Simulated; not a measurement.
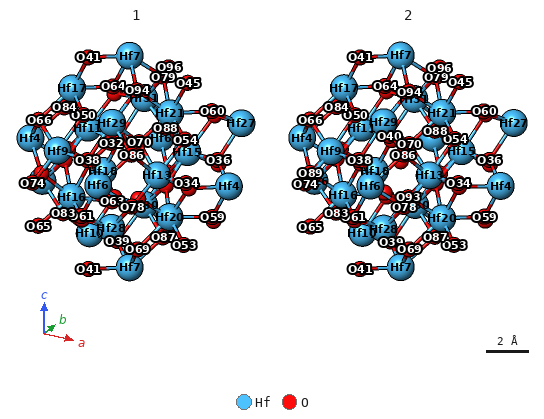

Two geometries of a defect cell of composition Hf31O65 (cell charge +1), drawn at one scale. One is the start of a relaxation, the other its converged end. Style: ball-and-stick. Shown: the atoms within 5.8 Å of the atom that moves most (axes of the cell of the calculation (origin shifted)), slightly off an axis.

Computed with DFT, PBEsol, PAW, plane waves. Settings: plane-wave cutoff 420 eV; k-point mesh 1 × 1 × 1; mesh shifted by (0.25, 0.25, 0.25); collinear spin; atoms relaxed in a fixed cell; force threshold 0.03 eV/Å; at most 80 steps.

Which geometry has the lower energy?

Answer. Structure 1 is the relaxed one. The atom that moves furthest is an O atom (1.25 Å along [−3 0 2]). By element the largest moves are O 1.25 Å, Hf 0.13 Å. The lattice vectors keep their values. Near-neighbour distances that change, for instance: O–O 2.001 → 1.332 Å, O–O 2.019 → 1.355 Å, Hf–O 2.076 → 2.415 Å, Hf–O 2.171 → 2.467 Å. New bonds form, among them: O–O (2.00 → 1.33 Å), O–O (2.02 → 1.35 Å). Among the angles between lasting bonds that change: Hf–O–Hf 98.4° → 106.3°, Hf–O–Hf 104.2° → 96.4°, Hf–O–Hf 146.9° → 153.9°. The energy falls by 4.595 eV per cell of the calculation in 23 geometry steps. Largest force component: 1.4 eV/Å at the start, 0.022 eV/Å at the end. The program noted that the starting moments weren't kept. The run may lie on a higher electronic state than the lowest, so the end point isn't shown to be the ground-state structure. Cost: 2.4 min on 1 × NVIDIA GB300 Max-Q with 8 threads of Arm Neoverse-V2, peak memory 3.8 GiB.

Limits of the set-up: the cell is charged, on a uniform background, and energies carry no finite-size correction.
